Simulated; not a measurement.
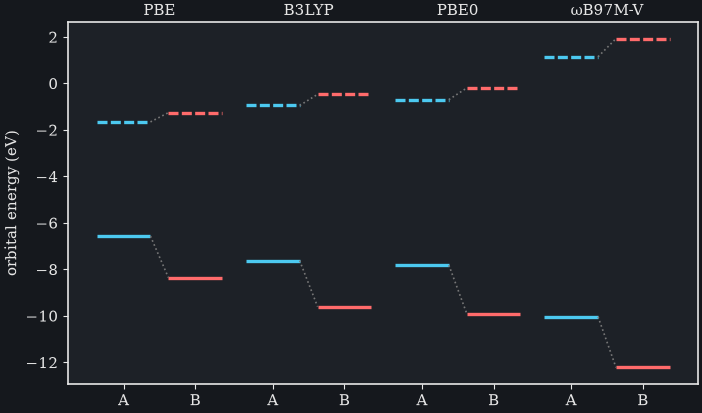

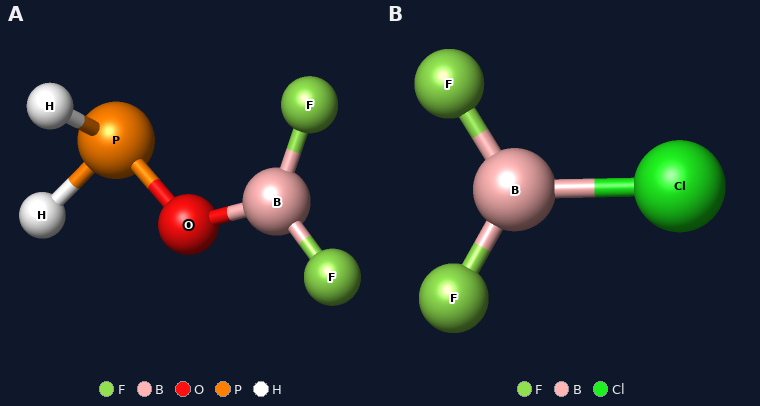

One change: A, BPH₂OF₂ (SMILES FB(F)OP), becomes B, BClF₂ (SMILES FB(F)Cl). PH₂O (bound through O) on B is replaced by Cl. HOMO (solid) and LUMO (dashed) computed in def2-TZVPP at PBE0-D4/def2-TZVP geometries, both minima by their frequencies, gas phase. Empty levels above zero depend strongly on the basis.

> What does the change do to HOMO and LUMO?

PBE: the HOMO falls by 1.78 eV, the LUMO rises by 0.40 eV, and the separation goes from 4.91 to 7.09 eV. B3LYP: the HOMO falls by 1.98 eV, the LUMO rises by 0.48 eV, and the separation goes from 6.68 to 9.13 eV. PBE0: the HOMO falls by 2.08 eV, the LUMO rises by 0.50 eV, and the separation goes from 7.12 to 9.71 eV. ωB97M-V: the HOMO falls by 2.18 eV, the LUMO rises by 0.78 eV, and the separation goes from 11.19 to 14.14 eV.

> Do the functionals agree on the effect?

They agree on the direction for both levels; the HOMO shift lies between −2.18 and −1.78 eV and the LUMO shift between 0.40 and 0.78 eV, while the separations themselves differ by up to 7.1 eV between functionals.

Known limits of this run: one conformer of each flexible molecule.
